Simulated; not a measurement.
**Molecular dynamics of CH9BSi (part 1 of 5)**

CH9BSi, computed with RKS B3LYP-D4/6-31G*.

It belongs to a series of runs on one base structure; here: dynamics from the highest image of the converged band. Figures and captions count atoms from 1; the log counts them from 0 in places.

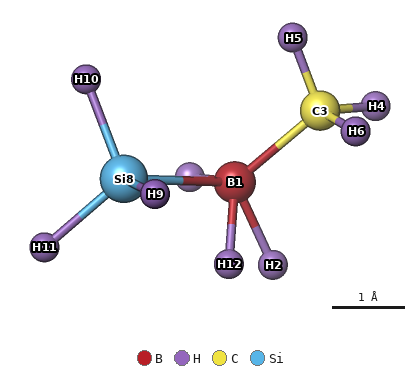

Figure 1. The input geometry (ball-and-stick view, seen at a tilt; atoms are numbered from 1 in the order of the input). Bond lengths as drawn: B–C 1.61 Å, B–H 1.20 to 1.29 Å, B–Si 2.07 Å, C–H 1.10 Å and H–Si 1.49 Å.

### Key numbers

| quantity | value |
| --- | --- |
| outcome | finished |
| mean temperature over the second half | 59 K |
| trajectory | 200 steps, 100 fs |
| ensemble | nve |
| temperature in the input | 100.0 K |
| time step | 0.5 fs |
| potential energy (last step) | −9736.6343 eV |
| mean-field energy (last step) | −9736.3229 eV |
| largest force (length of the vector) (last step) | 1.121 eV/Å |
| hardware | 1 thread of Arm Neoverse V1, 24 GiB of memory available, shared host |
| wall time | 9.4 min |
| peak memory | 0.13 GiB |

### Notes

So short a trajectory is not equilibrated.

### The input
```yaml
crystal:
  periodic: [false, false, false]
  atoms:
    - { symbol: B, position_ang: [0.074217, 0.335209, 0.077863] }
    - { symbol: H, position_ang: [-0.190967, -0.568933, 0.960383] }
    - { symbol: C, position_ang: [1.498841, -0.030586, -0.574562] }
    - { symbol: H, position_ang: [1.502392, -1.03856, -1.005311] }
    - { symbol: H, position_ang: [1.741427, 0.662092, -1.389367] }
    - { symbol: H, position_ang: [2.326724, 0.022999, 0.14296] }
    - { symbol: H, position_ang: [-0.97991, 0.266991, -0.492902] }
    - { symbol: Si, position_ang: [0.018049, 2.307088, 0.702811] }
    - { symbol: H, position_ang: [1.152973, 2.699239, 1.586339] }
    - { symbol: H, position_ang: [0.137945, 3.081345, -0.561611] }
    - { symbol: H, position_ang: [-1.246948, 2.700516, 1.383979] }
    - { symbol: H, position_ang: [-0.050042, 0.350799, 1.338418] }
basis:
  gaussian: { orbitals: "6-31G*" }
hamiltonian:
  xc: b3lyp
  dispersion: d4
md:
  timestep: 0.5
  n_steps: 200
  ensemble: nve
  temperature: 100.0
  initial_velocities: maxwell_boltzmann
  seed: 11555
```

Launch command:
```bash
dft run input.yaml --threads 1 --pin off --max-ram 2048MiB --backend cpu --events-out ev --progress --plain --runs-dir out
```

### Log
```
Engine: dft, aarch64-unknown-linux-gnu
Functional definition: B3LYP
  parameter a0 = 0.2
  parameter ax = 0.72
  parameter ac = 0.81
  exchange = (1 - a0 - ax)*slater_x + ax*b88_x + a0*exact_x
  correlation = (1 - ac)*vwn_rpa_c + ac*lyp_c
811 factors; integrals over basis functions are off by at most 6.5e-4 eV
mean field evaluation 1: about -9731.6252 eV, gradient 4.3e1 eV
mean field evaluation 2: about -9729.3233 eV, gradient 5.1e1 eV
mean field evaluation 4: about -9736.3899 eV, gradient 7.0e-1 eV
mean field evaluation 8: about -9736.4010 eV, gradient 9.2e-3 eV
mean field -9736.40095692 eV, -357.8061355973 hartree, gradient 2.2e-5 eV, S^2 0.000000; 0 other end points of the search recorded, 0 dependent functions left out
the calculation of the forces begins
reference -9736.40119153 eV, -357.8061442190 hartree; 17, 17 occupied and 50, 50 virtual orbitals, 811 factors
md step     0: t =     0.00 fs  T =   100.0 K  F+E_penalty+E_count = -9736.72053208 eV  E_kin = 0.129260 eV  conserved = -9736.59127209 eV  (22 SCF iters)
these checks for a lower state are left out or cut short: starts, cluster_reference, orbital_swaps, neighbouring_geometries, increment
811 factors; integrals over basis functions are off by at most 6.5e-4 eV
mean field evaluation 16: about -9736.3963 eV, gradient 5.3e-1 eV
mean field -9736.39735525 eV, -357.8060032382 hartree, gradient 7.2e-6 eV, S^2 0.000000; 0 other end points of the search recorded, 0 dependent functions left out
the calculation of the forces begins
reference -9736.39758996 eV, -357.8060118637 hartree; 17, 17 occupied and 50, 50 virtual orbitals, 811 factors
md step     1: t =     0.50 fs  T =    97.3 K  F+E_penalty+E_count = -9736.71699939 eV  E_kin = 0.125790 eV  conserved = -9736.59120953 eV  (21 SCF iters, 3 dispersion substeps)
[... from here on the SCF iterations and repeated set-up lines of each step are left out, up to the last step ...]
md step     2: t =     1.00 fs  T =    89.9 K  F+E_penalty+E_count = -9736.70732050 eV  E_kin = 0.116261 eV  conserved = -9736.59105960 eV  (21 SCF iters, 3 dispersion substeps)
md step     3: t =     1.50 fs  T =    79.6 K  F+E_penalty+E_count = -9736.69382247 eV  E_kin = 0.102954 eV  conserved = -9736.59086882 eV  (20 SCF iters, 3 dispersion substeps)
md step     4: t =     2.00 fs  T =    68.7 K  F+E_penalty+E_count = -9736.67949005 eV  E_kin = 0.088800 eV  conserved = -9736.59069012 eV  (21 SCF iters, 3 dispersion substeps)
md step     5: t =     2.50 fs  T =    59.2 K  F+E_penalty+E_count = -9736.66713317 eV  E_kin = 0.076565 eV  conserved = -9736.59056830 eV  (21 SCF iters, 3 dispersion substeps)
md step     6: t =     3.00 fs  T =    52.7 K  F+E_penalty+E_count = -9736.65867509 eV  E_kin = 0.068146 eV  conserved = -9736.59052957 eV  (21 SCF iters, 3 dispersion substeps)
md step     7: t =     3.50 fs  T =    49.6 K  F+E_penalty+E_count = -9736.65473264 eV  E_kin = 0.064156 eV  conserved = -9736.59057660 eV  (20 SCF iters, 3 dispersion substeps)
md step     8: t =     4.00 fs  T =    49.4 K  F+E_penalty+E_count = -9736.65457077 eV  E_kin = 0.063881 eV  conserved = -9736.59068978 eV  (20 SCF iters, 3 dispersion substeps)
md step     9: t =     4.50 fs  T =    50.7 K  F+E_penalty+E_count = -9736.65641290 eV  E_kin = 0.065579 eV  conserved = -9736.59083343 eV  (21 SCF iters, 3 dispersion substeps)
md step    10: t =     5.00 fs  T =    51.9 K  F+E_penalty+E_count = -9736.65800872 eV  E_kin = 0.067044 eV  conserved = -9736.59096457 eV  (21 SCF iters, 3 dispersion substeps)
md step    11: t =     5.50 fs  T =    51.3 K  F+E_penalty+E_count = -9736.65731837 eV  E_kin = 0.066276 eV  conserved = -9736.59104280 eV  (21 SCF iters, 3 dispersion substeps)
md step    12: t =     6.00 fs  T =    48.1 K  F+E_penalty+E_count = -9736.65315472 eV  E_kin = 0.062115 eV  conserved = -9736.59103971 eV  (21 SCF iters, 3 dispersion substeps)
md step    13: t =     6.50 fs  T =    42.3 K  F+E_penalty+E_count = -9736.64562074 eV  E_kin = 0.054671 eV  conserved = -9736.59094963 eV  (21 SCF iters, 3 dispersion substeps)
md step    14: t =     7.00 fs  T =    35.1 K  F+E_penalty+E_count = -9736.63617975 eV  E_kin = 0.045383 eV  conserved = -9736.59079693 eV  (22 SCF iters, 3 dispersion substeps)
md step    15: t =     7.50 fs  T =    28.3 K  F+E_penalty+E_count = -9736.62725709 eV  E_kin = 0.036624 eV  conserved = -9736.59063313 eV  (22 SCF iters, 3 dispersion substeps)
md step    16: t =     8.00 fs  T =    23.9 K  F+E_penalty+E_count = -9736.62142602 eV  E_kin = 0.030905 eV  conserved = -9736.59052074 eV  (21 SCF iters, 3 dispersion substeps)
md step    17: t =     8.50 fs  T =    23.2 K  F+E_penalty+E_count = -9736.62044175 eV  E_kin = 0.029936 eV  conserved = -9736.59050584 eV  (20 SCF iters, 3 dispersion substeps)
md step    18: t =     9.00 fs  T =    26.3 K  F+E_penalty+E_count = -9736.62453676 eV  E_kin = 0.033942 eV  conserved = -9736.59059506 eV  (21 SCF iters, 3 dispersion substeps)
md step    19: t =     9.50 fs  T =    32.2 K  F+E_penalty+E_count = -9736.63232183 eV  E_kin = 0.041570 eV  conserved = -9736.59075157 eV  (21 SCF iters, 3 dispersion substeps)
md step    20: t =    10.00 fs  T =    39.0 K  F+E_penalty+E_count = -9736.64134984 eV  E_kin = 0.050436 eV  conserved = -9736.59091356 eV  (23 SCF iters, 3 dispersion substeps)
md step    21: t =    10.50 fs  T =    44.9 K  F+E_penalty+E_count = -9736.64906728 eV  E_kin = 0.058045 eV  conserved = -9736.59102269 eV  (21 SCF iters, 3 dispersion substeps)
md step    22: t =    11.00 fs  T =    48.5 K  F+E_penalty+E_count = -9736.65372257 eV  E_kin = 0.062676 eV  conserved = -9736.59104654 eV  (21 SCF iters, 3 dispersion substeps)
md step    23: t =    11.50 fs  T =    49.4 K  F+E_penalty+E_count = -9736.65488524 eV  E_kin = 0.063899 eV  conserved = -9736.59098586 eV  (21 SCF iters, 3 dispersion substeps)
md step    24: t =    12.00 fs  T =    48.4 K  F+E_penalty+E_count = -9736.65345141 eV  E_kin = 0.062583 eV  conserved = -9736.59086871 eV  (21 SCF iters, 3 dispersion substeps)
md step    25: t =    12.50 fs  T =    46.8 K  F+E_penalty+E_count = -9736.65121553 eV  E_kin = 0.060478 eV  conserved = -9736.59073799 eV  (22 SCF iters, 3 dispersion substeps)
md step    26: t =    13.00 fs  T =    46.1 K  F+E_penalty+E_count = -9736.65020268 eV  E_kin = 0.059566 eV  conserved = -9736.59063680 eV  (22 SCF iters, 3 dispersion substeps)
md step    27: t =    13.50 fs  T =    47.5 K  F+E_penalty+E_count = -9736.65198828 eV  E_kin = 0.061392 eV  conserved = -9736.59059634 eV  (21 SCF iters, 3 dispersion substeps)
md step    28: t =    14.00 fs  T =    51.5 K  F+E_penalty+E_count = -9736.65720135 eV  E_kin = 0.066573 eV  conserved = -9736.59062812 eV  (22 SCF iters, 3 dispersion substeps)
md step    29: t =    14.50 fs  T =    57.7 K  F+E_penalty+E_count = -9736.66533757 eV  E_kin = 0.074615 eV  conserved = -9736.59072242 eV  (21 SCF iters, 3 dispersion substeps)
md step    30: t =    15.00 fs  T =    65.0 K  F+E_penalty+E_count = -9736.67491081 eV  E_kin = 0.084059 eV  conserved = -9736.59085211 eV  (21 SCF iters, 3 dispersion substeps)
md step    31: t =    15.50 fs  T =    71.9 K  F+E_penalty+E_count = -9736.68388297 eV  E_kin = 0.092903 eV  conserved = -9736.59098034 eV  (21 SCF iters, 3 dispersion substeps)
md step    32: t =    16.00 fs  T =    76.7 K  F+E_penalty+E_count = -9736.69025325 eV  E_kin = 0.099185 eV  conserved = -9736.59106874 eV  (21 SCF iters, 3 dispersion substeps)
md step    33: t =    16.50 fs  T =    78.6 K  F+E_penalty+E_count = -9736.69266921 eV  E_kin = 0.101583 eV  conserved = -9736.59108616 eV  (22 SCF iters)
md step    34: t =    17.00 fs  T =    77.3 K  F+E_penalty+E_count = -9736.69091257 eV  E_kin = 0.099894 eV  conserved = -9736.59101873 eV  (22 SCF iters)
md step    35: t =    17.50 fs  T =    73.7 K  F+E_penalty+E_count = -9736.68610248 eV  E_kin = 0.095223 eV  conserved = -9736.59087903 eV  (21 SCF iters)
md step    36: t =    18.00 fs  T =    69.4 K  F+E_penalty+E_count = -9736.68047686 eV  E_kin = 0.089767 eV  conserved = -9736.59070962 eV  (21 SCF iters)
md step    37: t =    18.50 fs  T =    66.6 K  F+E_penalty+E_count = -9736.67671056 eV  E_kin = 0.086137 eV  conserved = -9736.59057372 eV  (21 SCF iters)
md step    38: t =    19.00 fs  T =    66.8 K  F+E_penalty+E_count = -9736.67693202 eV  E_kin = 0.086402 eV  conserved = -9736.59053030 eV  (21 SCF iters)
md step    39: t =    19.50 fs  T =    70.6 K  F+E_penalty+E_count = -9736.68181999 eV  E_kin = 0.091215 eV  conserved = -9736.59060465 eV  (21 SCF iters)
md step    40: t =    20.00 fs  T =    76.9 K  F+E_penalty+E_count = -9736.69022224 eV  E_kin = 0.099449 eV  conserved = -9736.59077292 eV  (21 SCF iters)
md step    41: t =    20.50 fs  T =    84.0 K  F+E_penalty+E_count = -9736.69952536 eV  E_kin = 0.108554 eV  conserved = -9736.59097167 eV  (21 SCF iters)
md step    42: t =    21.00 fs  T =    89.4 K  F+E_penalty+E_count = -9736.70662620 eV  E_kin = 0.115498 eV  conserved = -9736.59112786 eV  (23 SCF iters)
md step    43: t =    21.50 fs  T =    91.2 K  F+E_penalty+E_count = -9736.70905763 eV  E_kin = 0.117867 eV  conserved = -9736.59119017 eV  (21 SCF iters)
md step    44: t =    22.00 fs  T =    88.7 K  F+E_penalty+E_count = -9736.70579633 eV  E_kin = 0.114651 eV  conserved = -9736.59114519 eV  (21 SCF iters)
md step    45: t =    22.50 fs  T =    82.4 K  F+E_penalty+E_count = -9736.69749106 eV  E_kin = 0.106475 eV  conserved = -9736.59101580 eV  (21 SCF iters)
md step    46: t =    23.00 fs  T =    73.7 K  F+E_penalty+E_count = -9736.68612155 eV  E_kin = 0.095273 eV  conserved = -9736.59084813 eV  (21 SCF iters)
md step    47: t =    23.50 fs  T =    64.7 K  F+E_penalty+E_count = -9736.67428944 eV  E_kin = 0.083596 eV  conserved = -9736.59069327 eV  (21 SCF iters)
md step    48: t =    24.00 fs  T =    57.1 K  F+E_penalty+E_count = -9736.66441866 eV  E_kin = 0.073827 eV  conserved = -9736.59059171 eV  (21 SCF iters)
md step    49: t =    24.50 fs  T =    52.3 K  F+E_penalty+E_count = -9736.65811331 eV  E_kin = 0.067550 eV  conserved = -9736.59056348 eV  (21 SCF iters)
md step    50: t =    25.00 fs  T =    50.5 K  F+E_penalty+E_count = -9736.65582941 eV  E_kin = 0.065223 eV  conserved = -9736.59060660 eV  (21 SCF iters)
md step    51: t =    25.50 fs  T =    51.2 K  F+E_penalty+E_count = -9736.65689645 eV  E_kin = 0.066195 eV  conserved = -9736.59070129 eV  (21 SCF iters)
md step    52: t =    26.00 fs  T =    53.4 K  F+E_penalty+E_count = -9736.65982601 eV  E_kin = 0.069009 eV  conserved = -9736.59081747 eV  (22 SCF iters)
md step    53: t =    26.50 fs  T =    55.6 K  F+E_penalty+E_count = -9736.66279293 eV  E_kin = 0.071871 eV  conserved = -9736.59092169 eV  (21 SCF iters)
md step    54: t =    27.00 fs  T =    56.6 K  F+E_penalty+E_count = -9736.66417441 eV  E_kin = 0.073192 eV  conserved = -9736.59098281 eV  (21 SCF iters)
md step    55: t =    27.50 fs  T =    55.8 K  F+E_penalty+E_count = -9736.66304593 eV  E_kin = 0.072067 eV  conserved = -9736.59097849 eV  (21 SCF iters)
md step    56: t =    28.00 fs  T =    53.1 K  F+E_penalty+E_count = -9736.65952790 eV  E_kin = 0.068625 eV  conserved = -9736.59090295 eV  (20 SCF iters)
md step    57: t =    28.50 fs  T =    49.6 K  F+E_penalty+E_count = -9736.65485947 eV  E_kin = 0.064085 eV  conserved = -9736.59077424 eV  (21 SCF iters)
md step    58: t =    29.00 fs  T =    46.8 K  F+E_penalty+E_count = -9736.65109352 eV  E_kin = 0.060458 eV  conserved = -9736.59063544 eV  (21 SCF iters)
md step    59: t =    29.50 fs  T =    46.3 K  F+E_penalty+E_count = -9736.65041238 eV  E_kin = 0.059870 eV  conserved = -9736.59054263 eV  (21 SCF iters)
md step    60: t =    30.00 fs  T =    49.3 K  F+E_penalty+E_count = -9736.65425870 eV  E_kin = 0.063718 eV  conserved = -9736.59054104 eV  (21 SCF iters)
md step    61: t =    30.50 fs  T =    55.7 K  F+E_penalty+E_count = -9736.66264711 eV  E_kin = 0.072006 eV  conserved = -9736.59064076 eV  (21 SCF iters)
md step    62: t =    31.00 fs  T =    64.4 K  F+E_penalty+E_count = -9736.67401678 eV  E_kin = 0.083208 eV  conserved = -9736.59080853 eV  (21 SCF iters)
md step    63: t =    31.50 fs  T =    73.3 K  F+E_penalty+E_count = -9736.68574411 eV  E_kin = 0.094762 eV  conserved = -9736.59098238 eV  (21 SCF iters)
md step    64: t =    32.00 fs  T =    80.5 K  F+E_penalty+E_count = -9736.69509480 eV  E_kin = 0.103995 eV  conserved = -9736.59110026 eV  (23 SCF iters)
md step    65: t =    32.50 fs  T =    84.4 K  F+E_penalty+E_count = -9736.70018381 eV  E_kin = 0.109058 eV  conserved = -9736.59112584 eV  (21 SCF iters)
md step    66: t =    33.00 fs  T =    84.7 K  F+E_penalty+E_count = -9736.70055111 eV  E_kin = 0.109492 eV  conserved = -9736.59105895 eV  (21 SCF iters)
md step    67: t =    33.50 fs  T =    82.2 K  F+E_penalty+E_count = -9736.69718270 eV  E_kin = 0.106253 eV  conserved = -9736.59093019 eV  (21 SCF iters)
md step    68: t =    34.00 fs  T =    78.3 K  F+E_penalty+E_count = -9736.69204994 eV  E_kin = 0.101264 eV  conserved = -9736.59078548 eV  (21 SCF iters)
md step    69: t =    34.50 fs  T =    74.8 K  F+E_penalty+E_count = -9736.68739500 eV  E_kin = 0.096725 eV  conserved = -9736.59067020 eV  (22 SCF iters)
md step    70: t =    35.00 fs  T =    73.0 K  F+E_penalty+E_count = -9736.68502179 eV  E_kin = 0.094407 eV  conserved = -9736.59061486 eV  (21 SCF iters)
md step    71: t =    35.50 fs  T =    73.6 K  F+E_penalty+E_count = -9736.68580465 eV  E_kin = 0.095175 eV  conserved = -9736.59062990 eV  (20 SCF iters)
md step    72: t =    36.00 fs  T =    76.4 K  F+E_penalty+E_count = -9736.68951383 eV  E_kin = 0.098808 eV  conserved = -9736.59070617 eV  (21 SCF iters)
md step    73: t =    36.50 fs  T =    80.6 K  F+E_penalty+E_count = -9736.69495169 eV  E_kin = 0.104131 eV  conserved = -9736.59082058 eV  (22 SCF iters)
md step    74: t =    37.00 fs  T =    84.6 K  F+E_penalty+E_count = -9736.70031737 eV  E_kin = 0.109375 eV  conserved = -9736.59094259 eV  (22 SCF iters)
md step    75: t =    37.50 fs  T =    87.2 K  F+E_penalty+E_count = -9736.70369770 eV  E_kin = 0.112658 eV  conserved = -9736.59103972 eV  (21 SCF iters)
md step    76: t =    38.00 fs  T =    87.0 K  F+E_penalty+E_count = -9736.70359119 eV  E_kin = 0.112509 eV  conserved = -9736.59108224 eV  (22 SCF iters)
md step    77: t =    38.50 fs  T =    83.8 K  F+E_penalty+E_count = -9736.69937634 eV  E_kin = 0.108326 eV  conserved = -9736.59105045 eV  (22 SCF iters)
md step    78: t =    39.00 fs  T =    77.9 K  F+E_penalty+E_count = -9736.69160833 eV  E_kin = 0.100664 eV  conserved = -9736.59094413 eV  (22 SCF iters)
md step    79: t =    39.50 fs  T =    70.6 K  F+E_penalty+E_count = -9736.68200241 eV  E_kin = 0.091213 eV  conserved = -9736.59078962 eV  (22 SCF iters)
md step    80: t =    40.00 fs  T =    63.7 K  F+E_penalty+E_count = -9736.67300051 eV  E_kin = 0.082362 eV  conserved = -9736.59063830 eV  (22 SCF iters)
md step    81: t =    40.50 fs  T =    59.1 K  F+E_penalty+E_count = -9736.66696453 eV  E_kin = 0.076415 eV  conserved = -9736.59054966 eV  (21 SCF iters)
md step    82: t =    41.00 fs  T =    57.8 K  F+E_penalty+E_count = -9736.66526307 eV  E_kin = 0.074699 eV  conserved = -9736.59056381 eV  (20 SCF iters)
md step    83: t =    41.50 fs  T =    59.6 K  F+E_penalty+E_count = -9736.66766623 eV  E_kin = 0.076987 eV  conserved = -9736.59067886 eV  (21 SCF iters)
md step    84: t =    42.00 fs  T =    63.1 K  F+E_penalty+E_count = -9736.67238111 eV  E_kin = 0.081532 eV  conserved = -9736.59084956 eV  (21 SCF iters)
md step    85: t =    42.50 fs  T =    66.3 K  F+E_penalty+E_count = -9736.67674747 eV  E_kin = 0.085739 eV  conserved = -9736.59100831 eV  (21 SCF iters)
md step    86: t =    43.00 fs  T =    67.4 K  F+E_penalty+E_count = -9736.67827373 eV  E_kin = 0.087177 eV  conserved = -9736.59109677 eV  (24 SCF iters)
md step    87: t =    43.50 fs  T =    65.3 K  F+E_penalty+E_count = -9736.67554416 eV  E_kin = 0.084456 eV  conserved = -9736.59108840 eV  (21 SCF iters)
md step    88: t =    44.00 fs  T =    60.1 K  F+E_penalty+E_count = -9736.66864459 eV  E_kin = 0.077650 eV  conserved = -9736.59099429 eV  (21 SCF iters)
md step    89: t =    44.50 fs  T =    52.7 K  F+E_penalty+E_count = -9736.65900848 eV  E_kin = 0.068155 eV  conserved = -9736.59085315 eV  (21 SCF iters)
md step    90: t =    45.00 fs  T =    45.0 K  F+E_penalty+E_count = -9736.64882884 eV  E_kin = 0.058116 eV  conserved = -9736.59071270 eV  (21 SCF iters)
md step    91: t =    45.50 fs  T =    38.5 K  F+E_penalty+E_count = -9736.64031437 eV  E_kin = 0.049702 eV  conserved = -9736.59061231 eV  (21 SCF iters)
md step    92: t =    46.00 fs  T =    34.4 K  F+E_penalty+E_count = -9736.63506114 eV  E_kin = 0.044488 eV  conserved = -9736.59057305 eV  (21 SCF iters)
md step    93: t =    46.50 fs  T =    33.3 K  F+E_penalty+E_count = -9736.63370386 eV  E_kin = 0.043107 eV  conserved = -9736.59059658 eV  (21 SCF iters)
md step    94: t =    47.00 fs  T =    35.0 K  F+E_penalty+E_count = -9736.63587616 eV  E_kin = 0.045206 eV  conserved = -9736.59066973 eV  (21 SCF iters)
md step    95: t =    47.50 fs  T =    38.4 K  F+E_penalty+E_count = -9736.64041642 eV  E_kin = 0.049646 eV  conserved = -9736.59077037 eV  (21 SCF iters)
md step    96: t =    48.00 fs  T =    42.4 K  F+E_penalty+E_count = -9736.64572582 eV  E_kin = 0.054854 eV  conserved = -9736.59087223 eV  (22 SCF iters)
md step    97: t =    48.50 fs  T =    45.8 K  F+E_penalty+E_count = -9736.65019921 eV  E_kin = 0.059251 eV  conserved = -9736.59094774 eV  (21 SCF iters)
md step    98: t =    49.00 fs  T =    47.7 K  F+E_penalty+E_count = -9736.65267169 eV  E_kin = 0.061700 eV  conserved = -9736.59097203 eV  (21 SCF iters)
md step    99: t =    49.50 fs  T =    47.9 K  F+E_penalty+E_count = -9736.65280925 eV  E_kin = 0.061879 eV  conserved = -9736.59093023 eV  (22 SCF iters)
md step   100: t =    50.00 fs  T =    46.8 K  F+E_penalty+E_count = -9736.65132616 eV  E_kin = 0.060499 eV  conserved = -9736.59082725 eV  (22 SCF iters)
md step   101: t =    50.50 fs  T =    45.8 K  F+E_penalty+E_count = -9736.64988157 eV  E_kin = 0.059187 eV  conserved = -9736.59069476 eV  (22 SCF iters)
md step   102: t =    51.00 fs  T =    46.4 K  F+E_penalty+E_count = -9736.65056614 eV  E_kin = 0.059980 eV  conserved = -9736.59058582 eV  (21 SCF iters)
md step   103: t =    51.50 fs  T =    49.9 K  F+E_penalty+E_count = -9736.65507350 eV  E_kin = 0.064519 eV  conserved = -9736.59055442 eV  (21 SCF iters)
md step   104: t =    52.00 fs  T =    56.7 K  F+E_penalty+E_count = -9736.66387561 eV  E_kin = 0.073248 eV  conserved = -9736.59062738 eV  (21 SCF iters)
md step   105: t =    52.50 fs  T =    65.8 K  F+E_penalty+E_count = -9736.67582441 eV  E_kin = 0.085038 eV  conserved = -9736.59078593 eV  (21 SCF iters)
md step   106: t =    53.00 fs  T =    75.4 K  F+E_penalty+E_count = -9736.68844714 eV  E_kin = 0.097476 eV  conserved = -9736.59097158 eV  (21 SCF iters)
```
